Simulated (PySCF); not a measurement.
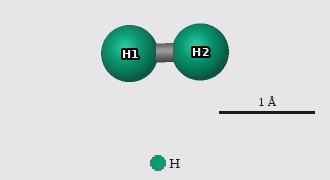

The structure (ball-and-stick view, seen at a tilt; atoms are numbered from 1 in the order of the input). Bond lengths as drawn: H–H 0.75 Å.

Run report: H$_{2}$, frequency calculation

- system: H$_{2}$
- method: RKS PBE0-D4/def2-TZVP, density fitting (PySCF 2.14.0)

The geometry comes from this level: PBE0-D4/def2-TZVP.

Input file
```python
import json, numpy as np
from pyscf import gto, scf, dft, mp, cc
EV, BOHR = 27.211386245988, 0.529177210903
mol = gto.M(atom="""
H 1.326519 -1.856774 0.218380
H 0.914705 -2.005152 -0.385752
""", basis="def2-tzvp", charge=0, spin=0, max_memory=8670, verbose=0)
def mean_field(mol, dm=None):
    mf = dft.RKS(mol, xc="pbe0").density_fit()
    mf.conv_tol = 1e-9; mf.grids.level = 4
    mf.kernel(dm0=dm)
    if not mf.converged: mf = mf.newton().run(mf.mo_coeff, mf.mo_occ)
    assert mf.converged
    return mf
def d4(mol):
    from pyscf.dispersion.dftd4 import DFTD4Dispersion
    real = gto.M(atom=[(mol.atom_pure_symbol(i), mol.atom_coord(i)) for i in range(2)], unit='B', charge=mol.charge, spin=None, basis='def2-svp', verbose=0)
    r = DFTD4Dispersion(real, xc="pbe0", atm=True).get_dispersion(grad=True); return r["energy"], r["gradient"]
def energy_and_gradient(mol, dm=None):
    mf = mean_field(mol, dm); e, g = d4(mol)
    return mf, (mf.e_tot + e) * EV, (mf.nuc_grad_method().kernel()[:2] + g) * EV / BOHR
out = {}
from pyscf.hessian import thermo
mf = mean_field(mol); n = mol.natm; h = mf.Hessian().kernel(); x0 = mol.atom_coords()
for i in range(n):
    for a in range(3):
        g = []
        for s in (1, -1):
            x = x0.copy(); x[i, a] += s * 0.005; g.append(d4(mol.set_geom_(x, unit='B', inplace=False))[1])
        h[i, :, a, :] += (g[0] - g[1]) / 0.01
for i in range(n): h[i, i] -= h[i].sum(0)  # translational sum rule: the analytic Hessian lacks the grid's response
w = thermo.harmonic_analysis(mol, h, imaginary_freq=False)['freq_wavenumber']; r = w[w > 0] * 1.239842e-4; T = [298.15, 498.15, 698.15, 898.15]
print("Vibrations: " + " ".join(f"{a:.2f}" for a in w) + f" cm⁻¹, zero-point energy {r.sum() / 2:.6f} eV")
A = [r.sum() / 2 + 8.617333e-5 * t * np.log(1 - np.exp(-r / 8.617333e-5 / t)).sum() for t in T]
out.update(energy=(mf.e_tot + d4(mol)[0]) * EV, converged=True, hessian=(h.transpose(0, 2, 1, 3).reshape(3 * n, -1) * EV / BOHR**2).round(5).tolist(), temperatures=T, free_energy=A)
out['s2'] = mf.spin_square()[0]; out['nelec'] = mol.nelec
print(f"Total energy {out['energy']:.6f} eV, <S^2> {out['s2']:.4f}")
json.dump(out, open("out.json", "w"), default=float)
```

Machine: 4 threads of Arm Neoverse V1, 23 GiB of memory available, shared host.

Command:
```bash
OMP_NUM_THREADS=4 python run.py
```

The program's output
```
Vibrations: 4411.33 cm⁻¹, zero-point energy 0.273468 eV
Total energy -31.790800 eV, <S^2> 0.0000
```

Summary

- outcome: converged
- total energy: −31.7908 eV
- wall time: 1 s (CPU time 1.4 s)
- peak memory: 0.19 GiB
